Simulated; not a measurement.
Molecular dynamics, with input and output: TiNH2F3 (part 1 of 4)

TiNH2F3, computed with RKS PBE/def2-SVP.

It belongs to a series of runs on one base structure; here: dynamics from the start. Figures and captions count atoms from 1; the log counts them from 0 in places.

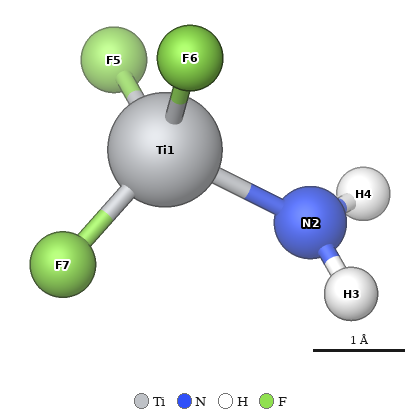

**Figure 1.** The structure as given in the input (ball-and-stick view, seen at a tilt; atoms are numbered from 1 in the order of the input). Sticks mark near contacts. Bond lengths as drawn: F–Ti 1.75 to 1.76 Å, H–N 1.03 Å and N–Ti 1.86 Å.

Input:
```yaml
crystal:
  periodic: [false, false, false]
  atoms:
    - { symbol: Ti, position_ang: [0.013992, -0.012893, 0.047722] }
    - { symbol: "N", position_ang: [0.014549, -0.020264, 1.911577] }
    - { symbol: H, position_ang: [-0.798722, -0.249107, 2.494404] }
    - { symbol: H, position_ang: [0.810862, 0.254931, 2.497518] }
    - { symbol: F, position_ang: [1.683851, 0.031238, -0.481727] }
    - { symbol: F, position_ang: [-0.840368, 1.411126, -0.54336] }
    - { symbol: F, position_ang: [-0.882264, -1.415031, -0.514333] }
basis:
  gaussian: { orbitals: def2-SVP }
hamiltonian:
  xc: pbe
md:
  timestep: 0.5
  n_steps: 250
  ensemble: nve
  temperature: 100.0
  initial_velocities: maxwell_boltzmann
  seed: 860770
  masses: [{ species: H, mass: 3.016 }]
```

Launch command:
```bash
dft run input.yaml --threads 2 --pin off --max-ram 3072MiB --backend cpu --events-out ev --progress --plain --runs-dir out
```

What the program printed:
```
Engine: dft, aarch64-unknown-linux-gnu
Functional definition: PBE
  parameter kappa = 0.804
  parameter beta = 0.06672455060314922
  exchange = pbe_x(kappa = kappa, mu = beta*pi^2/3)
  correlation = pbe_c(beta = beta)
1112 factors; their error is unknown
mean field evaluation 1: about -32756.1283 eV, gradient 8.7e1 eV
mean field evaluation 2: about -32422.6476 eV, gradient 4.3e2 eV
mean field evaluation 4: about -32764.7475 eV, gradient 5.5e1 eV
mean field evaluation 8: about -32769.9661 eV, gradient 4.9e-1 eV
mean field evaluation 16: about -32769.9216 eV, gradient 3.7e-4 eV
mean field -32769.92159032 eV, -1204.2724061936 hartree, gradient 4.8e-5 eV, S^2 0.000000; 0 other end points of the search recorded, 0 dependent functions left out
the calculation of the forces begins
reference -32769.92169139 eV, -1204.2724099078 hartree; 29, 29 occupied and 68, 68 virtual orbitals, 1112 factors
md step     0: t =     0.00 fs  T =   100.0 K  F+E_penalty+E_count = -32769.92159032 eV  E_kin = 0.064630 eV  conserved = -32769.85696032 eV  (29 SCF iters)
these checks for a lower state are left out or cut short: starts, cluster_reference, orbital_swaps, neighbouring_geometries, increment
1112 factors; their error is unknown
mean field -32769.92081571 eV, -1204.2723777273 hartree, gradient 1.7e-5 eV, S^2 0.000000; 0 other end points of the search recorded, 0 dependent functions left out
the calculation of the forces begins
reference -32769.92091678 eV, -1204.2723814415 hartree; 29, 29 occupied and 68, 68 virtual orbitals, 1112 factors
md step     1: t =     0.50 fs  T =    98.8 K  F+E_penalty+E_count = -32769.92081571 eV  E_kin = 0.063865 eV  conserved = -32769.85695035 eV  (33 SCF iters)
[... from here on the SCF iterations and repeated set-up lines of each step are left out, up to the last step ...]
md step     2: t =     1.00 fs  T =    95.4 K  F+E_penalty+E_count = -32769.91860804 eV  E_kin = 0.061679 eV  conserved = -32769.85692895 eV  (32 SCF iters)
md step     3: t =     1.50 fs  T =    90.4 K  F+E_penalty+E_count = -32769.91529466 eV  E_kin = 0.058394 eV  conserved = -32769.85690019 eV  (33 SCF iters)
md step     4: t =     2.00 fs  T =    84.3 K  F+E_penalty+E_count = -32769.91132341 eV  E_kin = 0.054455 eV  conserved = -32769.85686857 eV  (32 SCF iters)
md step     5: t =     2.50 fs  T =    77.9 K  F+E_penalty+E_count = -32769.90719129 eV  E_kin = 0.050353 eV  conserved = -32769.85683839 eV  (25 SCF iters)
md step     6: t =     3.00 fs  T =    72.0 K  F+E_penalty+E_count = -32769.90337566 eV  E_kin = 0.046562 eV  conserved = -32769.85681333 eV  (26 SCF iters)
md step     7: t =     3.50 fs  T =    67.3 K  F+E_penalty+E_count = -32769.90027496 eV  E_kin = 0.043479 eV  conserved = -32769.85679609 eV  (26 SCF iters)
md step     8: t =     4.00 fs  T =    64.0 K  F+E_penalty+E_count = -32769.89816382 eV  E_kin = 0.041375 eV  conserved = -32769.85678844 eV  (26 SCF iters)
md step     9: t =     4.50 fs  T =    62.5 K  F+E_penalty+E_count = -32769.89716422 eV  E_kin = 0.040373 eV  conserved = -32769.85679109 eV  (26 SCF iters)
md step    10: t =     5.00 fs  T =    62.6 K  F+E_penalty+E_count = -32769.89723417 eV  E_kin = 0.040430 eV  conserved = -32769.85680368 eV  (25 SCF iters)
md step    11: t =     5.50 fs  T =    64.0 K  F+E_penalty+E_count = -32769.89817384 eV  E_kin = 0.041349 eV  conserved = -32769.85682474 eV  (26 SCF iters)
md step    12: t =     6.00 fs  T =    66.2 K  F+E_penalty+E_count = -32769.89964955 eV  E_kin = 0.042798 eV  conserved = -32769.85685179 eV  (26 SCF iters)
md step    13: t =     6.50 fs  T =    68.6 K  F+E_penalty+E_count = -32769.90123470 eV  E_kin = 0.044354 eV  conserved = -32769.85688118 eV  (33 SCF iters)
md step    14: t =     7.00 fs  T =    70.5 K  F+E_penalty+E_count = -32769.90246697 eV  E_kin = 0.045558 eV  conserved = -32769.85690898 eV  (34 SCF iters)
md step    15: t =     7.50 fs  T =    71.2 K  F+E_penalty+E_count = -32769.90291539 eV  E_kin = 0.045985 eV  conserved = -32769.85693045 eV  (34 SCF iters)
md step    16: t =     8.00 fs  T =    70.1 K  F+E_penalty+E_count = -32769.90225366 eV  E_kin = 0.045312 eV  conserved = -32769.85694131 eV  (34 SCF iters)
md step    17: t =     8.50 fs  T =    67.1 K  F+E_penalty+E_count = -32769.90032656 eV  E_kin = 0.043388 eV  conserved = -32769.85693844 eV  (34 SCF iters)
md step    18: t =     9.00 fs  T =    62.3 K  F+E_penalty+E_count = -32769.89719705 eV  E_kin = 0.040276 eV  conserved = -32769.85692081 eV  (33 SCF iters)
md step    19: t =     9.50 fs  T =    56.1 K  F+E_penalty+E_count = -32769.89315969 eV  E_kin = 0.036269 eV  conserved = -32769.85689023 eV  (30 SCF iters)
md step    20: t =    10.00 fs  T =    49.3 K  F+E_penalty+E_count = -32769.88870995 eV  E_kin = 0.031858 eV  conserved = -32769.85685151 eV  (34 SCF iters)
md step    21: t =    10.50 fs  T =    42.8 K  F+E_penalty+E_count = -32769.88446695 eV  E_kin = 0.027655 eV  conserved = -32769.85681184 eV  (26 SCF iters)
md step    22: t =    11.00 fs  T =    37.6 K  F+E_penalty+E_count = -32769.88106014 eV  E_kin = 0.024281 eV  conserved = -32769.85677936 eV  (26 SCF iters)
md step    23: t =    11.50 fs  T =    34.4 K  F+E_penalty+E_count = -32769.87900246 eV  E_kin = 0.022241 eV  conserved = -32769.85676113 eV  (25 SCF iters)
md step    24: t =    12.00 fs  T =    33.8 K  F+E_penalty+E_count = -32769.87858111 eV  E_kin = 0.021820 eV  conserved = -32769.85676119 eV  (25 SCF iters)
md step    25: t =    12.50 fs  T =    35.6 K  F+E_penalty+E_count = -32769.87979524 eV  E_kin = 0.023016 eV  conserved = -32769.85677940 eV  (24 SCF iters)
md step    26: t =    13.00 fs  T =    39.5 K  F+E_penalty+E_count = -32769.88235821 eV  E_kin = 0.025547 eV  conserved = -32769.85681147 eV  (26 SCF iters)
md step    27: t =    13.50 fs  T =    44.7 K  F+E_penalty+E_count = -32769.88576350 eV  E_kin = 0.028913 eV  conserved = -32769.85685029 eV  (26 SCF iters)
md step    28: t =    14.00 fs  T =    50.3 K  F+E_penalty+E_count = -32769.88939508 eV  E_kin = 0.032507 eV  conserved = -32769.85688785 eV  (26 SCF iters)
md step    29: t =    14.50 fs  T =    55.3 K  F+E_penalty+E_count = -32769.89265228 eV  E_kin = 0.035735 eV  conserved = -32769.85691722 eV  (33 SCF iters)
md step    30: t =    15.00 fs  T =    59.0 K  F+E_penalty+E_count = -32769.89505880 eV  E_kin = 0.038125 eV  conserved = -32769.85693397 eV  (33 SCF iters)
md step    31: t =    15.50 fs  T =    61.0 K  F+E_penalty+E_count = -32769.89633424 eV  E_kin = 0.039398 eV  conserved = -32769.85693661 eV  (32 SCF iters)
md step    32: t =    16.00 fs  T =    61.1 K  F+E_penalty+E_count = -32769.89641986 eV  E_kin = 0.039494 eV  conserved = -32769.85692635 eV  (33 SCF iters)
md step    33: t =    16.50 fs  T =    59.7 K  F+E_penalty+E_count = -32769.89546197 eV  E_kin = 0.038556 eV  conserved = -32769.85690634 eV  (33 SCF iters)
md step    34: t =    17.00 fs  T =    57.1 K  F+E_penalty+E_count = -32769.89376443 eV  E_kin = 0.036884 eV  conserved = -32769.85688068 eV  (34 SCF iters)
md step    35: t =    17.50 fs  T =    54.0 K  F+E_penalty+E_count = -32769.89172472 eV  E_kin = 0.034871 eV  conserved = -32769.85685364 eV  (26 SCF iters)
md step    36: t =    18.00 fs  T =    51.0 K  F+E_penalty+E_count = -32769.88976618 eV  E_kin = 0.032937 eV  conserved = -32769.85682905 eV  (26 SCF iters)
md step    37: t =    18.50 fs  T =    48.7 K  F+E_penalty+E_count = -32769.88827642 eV  E_kin = 0.031466 eV  conserved = -32769.85680997 eV  (25 SCF iters)
md step    38: t =    19.00 fs  T =    47.6 K  F+E_penalty+E_count = -32769.88755756 eV  E_kin = 0.030759 eV  conserved = -32769.85679853 eV  (24 SCF iters)
md step    39: t =    19.50 fs  T =    48.0 K  F+E_penalty+E_count = -32769.88779115 eV  E_kin = 0.030995 eV  conserved = -32769.85679590 eV  (25 SCF iters)
md step    40: t =    20.00 fs  T =    49.8 K  F+E_penalty+E_count = -32769.88901899 eV  E_kin = 0.032217 eV  conserved = -32769.85680246 eV  (26 SCF iters)
md step    41: t =    20.50 fs  T =    53.1 K  F+E_penalty+E_count = -32769.89113858 eV  E_kin = 0.034321 eV  conserved = -32769.85681721 eV  (29 SCF iters)
md step    42: t =    21.00 fs  T =    57.4 K  F+E_penalty+E_count = -32769.89391548 eV  E_kin = 0.037077 eV  conserved = -32769.85683870 eV  (26 SCF iters)
md step    43: t =    21.50 fs  T =    62.1 K  F+E_penalty+E_count = -32769.89700893 eV  E_kin = 0.040144 eV  conserved = -32769.85686447 eV  (26 SCF iters)
md step    44: t =    22.00 fs  T =    66.7 K  F+E_penalty+E_count = -32769.90001213 eV  E_kin = 0.043121 eV  conserved = -32769.85689134 eV  (34 SCF iters)
md step    45: t =    22.50 fs  T =    70.5 K  F+E_penalty+E_count = -32769.90250413 eV  E_kin = 0.045589 eV  conserved = -32769.85691555 eV  (34 SCF iters)
md step    46: t =    23.00 fs  T =    73.0 K  F+E_penalty+E_count = -32769.90410961 eV  E_kin = 0.047176 eV  conserved = -32769.85693326 eV  (34 SCF iters)
md step    47: t =    23.50 fs  T =    73.7 K  F+E_penalty+E_count = -32769.90455943 eV  E_kin = 0.047618 eV  conserved = -32769.85694112 eV  (33 SCF iters)
md step    48: t =    24.00 fs  T =    72.4 K  F+E_penalty+E_count = -32769.90374242 eV  E_kin = 0.046805 eV  conserved = -32769.85693700 eV  (33 SCF iters)
md step    49: t =    24.50 fs  T =    69.3 K  F+E_penalty+E_count = -32769.90173739 eV  E_kin = 0.044816 eV  conserved = -32769.85692114 eV  (33 SCF iters)
md step    50: t =    25.00 fs  T =    64.9 K  F+E_penalty+E_count = -32769.89881212 eV  E_kin = 0.041917 eV  conserved = -32769.85689495 eV  (33 SCF iters)
md step    51: t =    25.50 fs  T =    59.6 K  F+E_penalty+E_count = -32769.89538951 eV  E_kin = 0.038526 eV  conserved = -32769.85686375 eV  (34 SCF iters)
md step    52: t =    26.00 fs  T =    54.4 K  F+E_penalty+E_count = -32769.89197206 eV  E_kin = 0.035139 eV  conserved = -32769.85683293 eV  (34 SCF iters)
md step    53: t =    26.50 fs  T =    49.9 K  F+E_penalty+E_count = -32769.88904856 eV  E_kin = 0.032239 eV  conserved = -32769.85680916 eV  (25 SCF iters)
md step    54: t =    27.00 fs  T =    46.7 K  F+E_penalty+E_count = -32769.88699402 eV  E_kin = 0.030197 eV  conserved = -32769.85679746 eV  (25 SCF iters)
md step    55: t =    27.50 fs  T =    45.2 K  F+E_penalty+E_count = -32769.88599352 eV  E_kin = 0.029194 eV  conserved = -32769.85679996 eV  (25 SCF iters)
md step    56: t =    28.00 fs  T =    45.2 K  F+E_penalty+E_count = -32769.88600865 eV  E_kin = 0.029193 eV  conserved = -32769.85681549 eV  (26 SCF iters)
md step    57: t =    28.50 fs  T =    46.3 K  F+E_penalty+E_count = -32769.88679558 eV  E_kin = 0.029956 eV  conserved = -32769.85683995 eV  (26 SCF iters)
md step    58: t =    29.00 fs  T =    48.1 K  F+E_penalty+E_count = -32769.88796841 eV  E_kin = 0.031101 eV  conserved = -32769.85686752 eV  (26 SCF iters)
md step    59: t =    29.50 fs  T =    49.8 K  F+E_penalty+E_count = -32769.88908894 eV  E_kin = 0.032197 eV  conserved = -32769.85689233 eV  (26 SCF iters)
md step    60: t =    30.00 fs  T =    50.8 K  F+E_penalty+E_count = -32769.88975840 eV  E_kin = 0.032849 eV  conserved = -32769.85690988 eV  (34 SCF iters)
md step    61: t =    30.50 fs  T =    50.7 K  F+E_penalty+E_count = -32769.88968904 eV  E_kin = 0.032771 eV  conserved = -32769.85691776 eV  (30 SCF iters)
md step    62: t =    31.00 fs  T =    49.2 K  F+E_penalty+E_count = -32769.88874398 eV  E_kin = 0.031828 eV  conserved = -32769.85691622 eV  (34 SCF iters)
md step    63: t =    31.50 fs  T =    46.5 K  F+E_penalty+E_count = -32769.88694040 eV  E_kin = 0.030034 eV  conserved = -32769.85690595 eV  (34 SCF iters)
md step    64: t =    32.00 fs  T =    42.6 K  F+E_penalty+E_count = -32769.88442951 eV  E_kin = 0.027540 eV  conserved = -32769.85688994 eV  (26 SCF iters)
md step    65: t =    32.50 fs  T =    38.0 K  F+E_penalty+E_count = -32769.88145557 eV  E_kin = 0.024584 eV  conserved = -32769.85687109 eV  (26 SCF iters)
md step    66: t =    33.00 fs  T =    33.2 K  F+E_penalty+E_count = -32769.87831129 eV  E_kin = 0.021459 eV  conserved = -32769.85685201 eV  (26 SCF iters)
md step    67: t =    33.50 fs  T =    28.6 K  F+E_penalty+E_count = -32769.87529566 eV  E_kin = 0.018461 eV  conserved = -32769.85683508 eV  (24 SCF iters)
md step    68: t =    34.00 fs  T =    24.5 K  F+E_penalty+E_count = -32769.87267780 eV  E_kin = 0.015856 eV  conserved = -32769.85682161 eV  (25 SCF iters)
md step    69: t =    34.50 fs  T =    21.4 K  F+E_penalty+E_count = -32769.87067094 eV  E_kin = 0.013858 eV  conserved = -32769.85681287 eV  (25 SCF iters)
md step    70: t =    35.00 fs  T =    19.5 K  F+E_penalty+E_count = -32769.86941308 eV  E_kin = 0.012604 eV  conserved = -32769.85680953 eV  (25 SCF iters)
md step    71: t =    35.50 fs  T =    18.8 K  F+E_penalty+E_count = -32769.86895591 eV  E_kin = 0.012144 eV  conserved = -32769.85681181 eV  (26 SCF iters)
md step    72: t =    36.00 fs  T =    19.3 K  F+E_penalty+E_count = -32769.86926102 eV  E_kin = 0.012441 eV  conserved = -32769.85681957 eV  (26 SCF iters)
md step    73: t =    36.50 fs  T =    20.7 K  F+E_penalty+E_count = -32769.87020367 eV  E_kin = 0.013372 eV  conserved = -32769.85683203 eV  (26 SCF iters)
md step    74: t =    37.00 fs  T =    22.8 K  F+E_penalty+E_count = -32769.87158577 eV  E_kin = 0.014738 eV  conserved = -32769.85684782 eV  (26 SCF iters)
md step    75: t =    37.50 fs  T =    25.2 K  F+E_penalty+E_count = -32769.87315825 eV  E_kin = 0.016293 eV  conserved = -32769.85686499 eV  (26 SCF iters)
md step    76: t =    38.00 fs  T =    27.5 K  F+E_penalty+E_count = -32769.87465268 eV  E_kin = 0.017772 eV  conserved = -32769.85688113 eV  (35 SCF iters)
md step    77: t =    38.50 fs  T =    29.3 K  F+E_penalty+E_count = -32769.87582001 eV  E_kin = 0.018926 eV  conserved = -32769.85689362 eV  (35 SCF iters)
md step    78: t =    39.00 fs  T =    30.3 K  F+E_penalty+E_count = -32769.87647142 eV  E_kin = 0.019571 eV  conserved = -32769.85690011 eV  (35 SCF iters)
md step    79: t =    39.50 fs  T =    30.4 K  F+E_penalty+E_count = -32769.87651459 eV  E_kin = 0.019616 eV  conserved = -32769.85689904 eV  (35 SCF iters)
md step    80: t =    40.00 fs  T =    29.5 K  F+E_penalty+E_count = -32769.87597678 eV  E_kin = 0.019087 eV  conserved = -32769.85689019 eV  (35 SCF iters)
md step    81: t =    40.50 fs  T =    28.1 K  F+E_penalty+E_count = -32769.87500690 eV  E_kin = 0.018132 eV  conserved = -32769.85687480 eV  (35 SCF iters)
md step    82: t =    41.00 fs  T =    26.3 K  F+E_penalty+E_count = -32769.87385314 eV  E_kin = 0.016997 eV  conserved = -32769.85685611 eV  (30 SCF iters)
md step    83: t =    41.50 fs  T =    24.7 K  F+E_penalty+E_count = -32769.87281522 eV  E_kin = 0.015977 eV  conserved = -32769.85683794 eV  (34 SCF iters)
md step    84: t =    42.00 fs  T =    23.8 K  F+E_penalty+E_count = -32769.87218299 eV  E_kin = 0.015359 eV  conserved = -32769.85682433 eV  (26 SCF iters)
md step    85: t =    42.50 fs  T =    23.8 K  F+E_penalty+E_count = -32769.87217346 eV  E_kin = 0.015355 eV  conserved = -32769.85681833 eV  (26 SCF iters)
md step    86: t =    43.00 fs  T =    24.9 K  F+E_penalty+E_count = -32769.87288400 eV  E_kin = 0.016063 eV  conserved = -32769.85682108 eV  (26 SCF iters)
md step    87: t =    43.50 fs  T =    27.0 K  F+E_penalty+E_count = -32769.87427428 eV  E_kin = 0.017443 eV  conserved = -32769.85683159 eV  (26 SCF iters)
md step    88: t =    44.00 fs  T =    29.9 K  F+E_penalty+E_count = -32769.87618167 eV  E_kin = 0.019335 eV  conserved = -32769.85684700 eV  (26 SCF iters)
md step    89: t =    44.50 fs  T =    33.3 K  F+E_penalty+E_count = -32769.87836451 eV  E_kin = 0.021501 eV  conserved = -32769.85686370 eV  (26 SCF iters)
md step    90: t =    45.00 fs  T =    36.6 K  F+E_penalty+E_count = -32769.88055869 eV  E_kin = 0.023680 eV  conserved = -32769.85687832 eV  (26 SCF iters)
md step    91: t =    45.50 fs  T =    39.7 K  F+E_penalty+E_count = -32769.88253080 eV  E_kin = 0.025643 eV  conserved = -32769.85688784 eV  (26 SCF iters)
md step    92: t =    46.00 fs  T =    42.1 K  F+E_penalty+E_count = -32769.88411770 eV  E_kin = 0.027225 eV  conserved = -32769.85689238 eV  (26 SCF iters)
md step    93: t =    46.50 fs  T =    43.9 K  F+E_penalty+E_count = -32769.88523783 eV  E_kin = 0.028346 eV  conserved = -32769.85689156 eV  (26 SCF iters)
md step    94: t =    47.00 fs  T =    44.9 K  F+E_penalty+E_count = -32769.88588890 eV  E_kin = 0.029001 eV  conserved = -32769.85688749 eV  (26 SCF iters)
md step    95: t =    47.50 fs  T =    45.2 K  F+E_penalty+E_count = -32769.88612598 eV  E_kin = 0.029245 eV  conserved = -32769.85688130 eV  (25 SCF iters)
md step    96: t =    48.00 fs  T =    45.1 K  F+E_penalty+E_count = -32769.88604011 eV  E_kin = 0.029166 eV  conserved = -32769.85687429 eV  (26 SCF iters)
md step    97: t =    48.50 fs  T =    44.7 K  F+E_penalty+E_count = -32769.88573753 eV  E_kin = 0.028870 eV  conserved = -32769.85686732 eV  (25 SCF iters)
md step    98: t =    49.00 fs  T =    44.0 K  F+E_penalty+E_count = -32769.88532550 eV  E_kin = 0.028465 eV  conserved = -32769.85686092 eV  (25 SCF iters)
md step    99: t =    49.50 fs  T =    43.4 K  F+E_penalty+E_count = -32769.88490351 eV  E_kin = 0.028048 eV  conserved = -32769.85685534 eV  (24 SCF iters)
md step   100: t =    50.00 fs  T =    42.9 K  F+E_penalty+E_count = -32769.88455787 eV  E_kin = 0.027707 eV  conserved = -32769.85685090 eV  (26 SCF iters)
md step   101: t =    50.50 fs  T =    42.6 K  F+E_penalty+E_count = -32769.88435608 eV  E_kin = 0.027509 eV  conserved = -32769.85684756 eV  (26 SCF iters)
md step   102: t =    51.00 fs  T =    42.5 K  F+E_penalty+E_count = -32769.88434265 eV  E_kin = 0.027496 eV  conserved = -32769.85684660 eV  (26 SCF iters)
md step   103: t =    51.50 fs  T =    42.8 K  F+E_penalty+E_count = -32769.88452999 eV  E_kin = 0.027682 eV  conserved = -32769.85684790 eV  (26 SCF iters)
md step   104: t =    52.00 fs  T =    43.4 K  F+E_penalty+E_count = -32769.88489553 eV  E_kin = 0.028044 eV  conserved = -32769.85685158 eV  (26 SCF iters)
md step   105: t =    52.50 fs  T =    44.1 K  F+E_penalty+E_count = -32769.88538047 eV  E_kin = 0.028523 eV  conserved = -32769.85685731 eV  (30 SCF iters)
md step   106: t =    53.00 fs  T =    44.9 K  F+E_penalty+E_count = -32769.88589572 eV  E_kin = 0.029031 eV  conserved = -32769.85686426 eV  (26 SCF iters)
md step   107: t =    53.50 fs  T =    45.6 K  F+E_penalty+E_count = -32769.88633520 eV  E_kin = 0.029464 eV  conserved = -32769.85687119 eV  (34 SCF iters)
md step   108: t =    54.00 fs  T =    46.0 K  F+E_penalty+E_count = -32769.88659517 eV  E_kin = 0.029719 eV  conserved = -32769.85687649 eV  (34 SCF iters)
md step   109: t =    54.50 fs  T =    46.0 K  F+E_penalty+E_count = -32769.88659708 eV  E_kin = 0.029718 eV  conserved = -32769.85687915 eV  (34 SCF iters)
md step   110: t =    55.00 fs  T =    45.5 K  F+E_penalty+E_count = -32769.88630644 eV  E_kin = 0.029428 eV  conserved = -32769.85687824 eV  (34 SCF iters)
md step   111: t =    55.50 fs  T =    44.7 K  F+E_penalty+E_count = -32769.88574489 eV  E_kin = 0.028871 eV  conserved = -32769.85687380 eV  (34 SCF iters)
md step   112: t =    56.00 fs  T =    43.5 K  F+E_penalty+E_count = -32769.88498832 eV  E_kin = 0.028121 eV  conserved = -32769.85686686 eV  (34 SCF iters)
md step   113: t =    56.50 fs  T =    42.2 K  F+E_penalty+E_count = -32769.88415050 eV  E_kin = 0.027291 eV  conserved = -32769.85685925 eV  (34 SCF iters)
md step   114: t =    57.00 fs  T =    41.0 K  F+E_penalty+E_count = -32769.88335485 eV  E_kin = 0.026502 eV  conserved = -32769.85685306 eV  (34 SCF iters)
md step   115: t =    57.50 fs  T =    40.0 K  F+E_penalty+E_count = -32769.88270202 eV  E_kin = 0.025852 eV  conserved = -32769.85685003 eV  (34 SCF iters)
md step   116: t =    58.00 fs  T =    39.3 K  F+E_penalty+E_count = -32769.88224366 eV  E_kin = 0.025393 eV  conserved = -32769.85685089 eV  (34 SCF iters)
md step   117: t =    58.50 fs  T =    38.9 K  F+E_penalty+E_count = -32769.88197183 eV  E_kin = 0.025117 eV  conserved = -32769.85685496 eV  (34 SCF iters)
md step   118: t =    59.00 fs  T =    38.6 K  F+E_penalty+E_count = -32769.88182916 eV  E_kin = 0.024969 eV  conserved = -32769.85686044 eV  (26 SCF iters)
md step   119: t =    59.50 fs  T =    38.5 K  F+E_penalty+E_count = -32769.88173664 eV  E_kin = 0.024872 eV  conserved = -32769.85686492 eV  (26 SCF iters)
md step   120: t =    60.00 fs  T =    38.3 K  F+E_penalty+E_count = -32769.88162943 eV  E_kin = 0.024763 eV  conserved = -32769.85686642 eV  (26 SCF iters)
```

Run time: the PBE/def2-SVP dynamics run behind this (7 atoms in its input) took 6.3 min (wall time) on 2 threads of Arm Neoverse V2, with a peak memory of 0.14 GiB. The host was shared, and the program was a development build.
